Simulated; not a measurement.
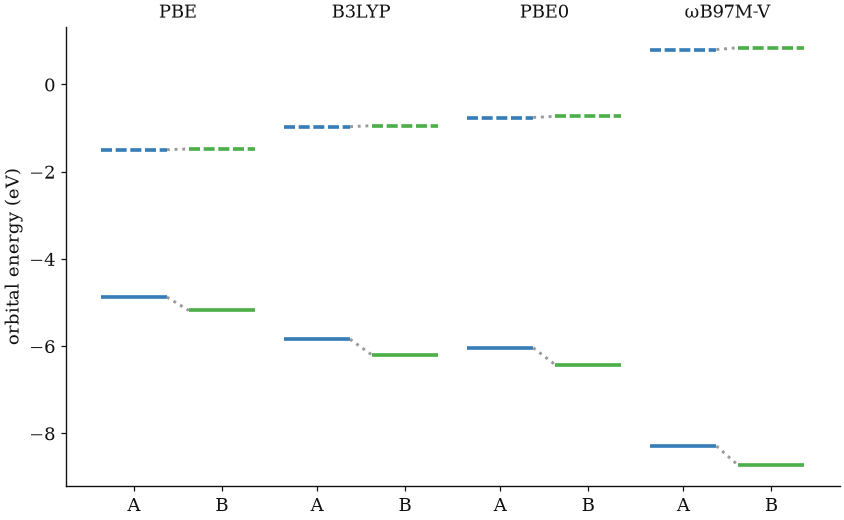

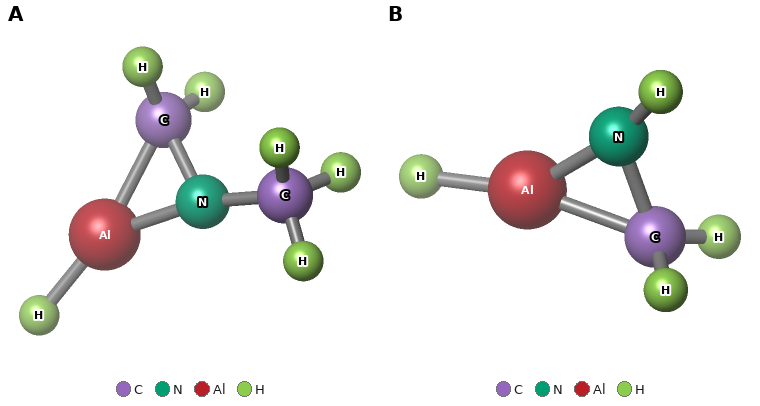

One change: A, C₂H₆AlN (SMILES C[N]1[CH2][AlH]1), becomes B, CH₄AlN (SMILES [CH2]1[NH][AlH]1). CH₃ on N is replaced by H. HOMO (solid) and LUMO (dashed) computed in def2-TZVPP at PBE0-D4/def2-TZVP geometries, both minima by their frequencies, gas phase. Empty levels above zero depend strongly on the basis.

Q: What does the change do to HOMO and LUMO?

A: PBE: the HOMO falls by 0.31 eV, the LUMO rises by 0.02 eV, and the separation goes from 3.38 to 3.70 eV. B3LYP: the HOMO falls by 0.37 eV, the LUMO rises by 0.02 eV, and the separation goes from 4.87 to 5.26 eV. PBE0: the HOMO falls by 0.39 eV, the LUMO rises by 0.03 eV, and the separation goes from 5.28 to 5.70 eV. ωB97M-V: the HOMO falls by 0.45 eV, the LUMO rises by 0.04 eV, and the separation goes from 9.09 to 9.58 eV.

Q: Do the functionals agree on the effect?

A: They agree on the direction for both levels; the HOMO shift lies between −0.45 and −0.31 eV and the LUMO shift between 0.02 and 0.04 eV, while the separations themselves differ by up to 5.9 eV between functionals.
